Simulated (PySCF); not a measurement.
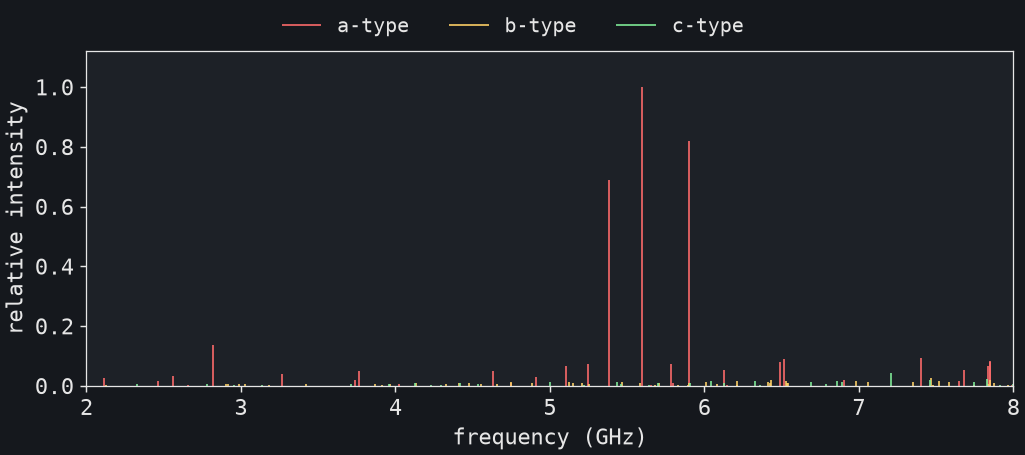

C₇H₁₁Cl, SMILES Cl[C@@]12CCC[C@@H]1CC2. Simulated rotational absorption lines between 2 and 8 GHz at 3 K: rigid rotor with the equilibrium constants and dipole of one optimised conformer (PBE0-D3(BJ)/def2-SVP, PySCF 2.14.0), commonest isotopes; no centrifugal distortion, hyperfine structure, internal rotation or nuclear-spin weights; lines within 1 MHz of each other are summed. Lines of different type are drawn apart.

What are the rotational constants, and what kind of rotor is it?

Rotational constants A, B, C = 2.586, 1.540, 1.281 GHz; Ray's κ = −0.60, an asymmetric top on the prolate side.

Assign the strongest lines, as J(Ka,Kc).

```csv
GHz,upper,lower,type,relative intensity
5.60,"2(0,2)","1(0,1)",a,1.00
5.90,"2(1,1)","1(1,0)",a,0.82
5.38,"2(1,2)","1(1,1)",a,0.69
2.82,"1(0,1)","0(0,0)",a,0.14
```

Caveats: coarse grid, loose stop and no frequency check, small forces are noise and the end may be a saddle.

Run time: the PBE0-D3(BJ)/def2-SVP geometry optimisation behind this (19 atoms in its input) took 1.9 min (wall time) on one thread of Arm Neoverse N1, with a peak memory of 0.7 GiB. The host was shared with other jobs.
